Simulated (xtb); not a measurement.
**Single-point calculation, with input and output: AuHO**

System: AuHO, SMILES [OH][Au].
Method: PTB, in an applied electric field (xtb 6.7.1 later snapshot).

The geometry comes from this level: GFN2-xTB.

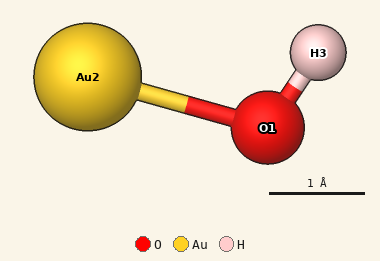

The structure (ball-and-stick view, seen on its broad side; atoms are numbered from 1 in the order of the input). Sticks mark near contacts.

### The input (geom.xyz)
```
3
start
O     -0.39683    -0.41728    -0.27221
Au     1.26472     0.01770     0.69784
H     -0.86789     0.39959    -0.42563
```

Launched with:
```bash
xtb geom.xyz --ptb --efield 0.0,0.005,0.0 -P 1 | tee geom.out
```

### The program's output
```
* xtb version 6.7.1
   ID    Z sym.   atoms
    1    8 O      1
    2   79 Au     2
    3    1 H      3

           -------------------------------------------------
          |                Calculation Setup                |
           -------------------------------------------------

          program call               : xtb geom.xyz --ptb --efield 0.0,0.005,0.0 -P 1
          coordinate file            : geom.xyz
          omp threads                :                     1

   --------------------------------------
   --- external electric field / a.u. ---
   x =   0.0000 y =   0.0050 z =   0.0000
   --------------------------------------

           -------------------------------------------------
          |                      P T B                      |
           -------------------------------------------------

                              @@@ @

          ...................................................
          :                      SETUP                      :
          :.................................................:
          :  # atomic orbitals                  37          :
          :  # shells                           15          :
          :  # electrons                        26          :
          :  # open shells                       0          :
          :  max. iterations                     2          :
          :  Hamiltonian                       PTB          :
          :  PC potential                    false          :
          :  electronic temp.          300.0000000     K    :
          :  -> integral cutoff          0.2500000E+02      :
          :  verbosity level                     2          :
          ...................................................

          --- Calculation progress: ---
              1st iteration...
              2nd iteration...
          --- Two-step SCF done. ---

           -------------------------------------------------
          |                Property Printout                |
           -------------------------------------------------

    * Orbital Energies and Occupations

         #    Occupation            Energy/Eh            Energy/eV
      -------------------------------------------------------------
         1        2.0000           -4.1892845            -113.9962
         2        2.0000           -2.4847341             -67.6131
         3        2.0000           -2.4732567             -67.3007
         4        2.0000           -2.4713304             -67.2483
         5        2.0000           -0.9435487             -25.6753
         6        2.0000           -0.5064210             -13.7804
         7        2.0000           -0.4439749             -12.0812
         8        2.0000           -0.4003398             -10.8938
         9        2.0000           -0.3472101              -9.4481
        10        2.0000           -0.3471775              -9.4472
        11        2.0000           -0.3416293              -9.2962
        12        2.0000           -0.3401487              -9.2559
        13        2.0000           -0.3077209              -8.3735 (HOMO)
        14                          0.1028658               2.7991 (LUMO)
        15                          0.3666371               9.9767
        16                          0.4987963              13.5729
        17                          0.5500288              14.9670
        18                          0.5756460              15.6641
        19                          0.5862707              15.9532
        20                          0.6595856              17.9482
        21                          0.7226943              19.6655
        22                          0.7433736              20.2282
        23                          0.8672513              23.5991
        24                          0.9277505              25.2454
       ...                                ...                  ...
        37                         48.8858705            1330.2522
      -------------------------------------------------------------
                  HL-Gap            0.4105867 Eh           11.1726 eV
             Fermi-level            0.0000000 Eh            0.0000 eV

    * Atomic partial charges (q)     Shell populations (p)
    ----------------------------------------------------------------------------------------------------------
      #  sym   q                     1          2          3          4          5          6          7
    ----------------------------------------------------------------------------------------------------------
      1  O    -0.44299               1.09142    0.44186    3.26850    1.55174    0.08947
      2  Au    0.43587               1.21040    0.73357    0.60110    5.76714    0.35264    8.66119    1.23808
      3  H     0.00712               0.57090    0.10371    0.31827
    ----------------------------------------------------------------------------------------------------------
      total:   0.00000

Wiberg/Mayer (AO) data.
largest (>0.10) Wiberg bond orders for each atom

 ---------------------------------------------------------------------------
     #   Z sym  total        # sym  WBO       # sym  WBO       # sym  WBO
 ---------------------------------------------------------------------------
     1   8      1.939 --     3      0.977     2      0.963
     2  79      0.971 --     1      0.963
     3   1      0.985 --     1      0.977
 ---------------------------------------------------------------------------

Topologies differ in total number of bonds
Writing topology from bond orders to xtbtopo.mol

 --------------------------------------
    Molecular dipole moment (a.u.)
    X        Y        Z
 --------------------------------------
    1.1137   0.9491   0.7270
 --------------------------------------
    Total dipole moment (a.u. / Debye):
    1.6339   4.1530

 --------------------------------------
    Molecular quadrupole tensor: (a.u.)
         X         Y         Z
    X    4.8439
    Y   -2.0063   -3.4194
    Z    7.1368   -1.1176   -1.4245

------------------------------------------------------------------------
------------------------------------------------------------------------
 total:
 *  cpu-time:     0 d,  0 h,  0 min,  0.005 sec
 * ratio c/w:     1.000 speedup
 SCF:
 *  cpu-time:     0 d,  0 h,  0 min,  0.004 sec
 * ratio c/w:     1.000 speedup
```

### Standard error
```
normal termination of xtb
```

### Key numbers

| quantity | value |
| --- | --- |
| outcome | converged |
| electrons treated | 26 |
| HOMO | −8.37 eV |
| LUMO | 2.80 eV |
| dipole moment | 4.15 D |
| hardware | 1 thread of Arm Neoverse V1, 24 GiB of memory available, shared host |
| peak memory | 0.071 GiB |
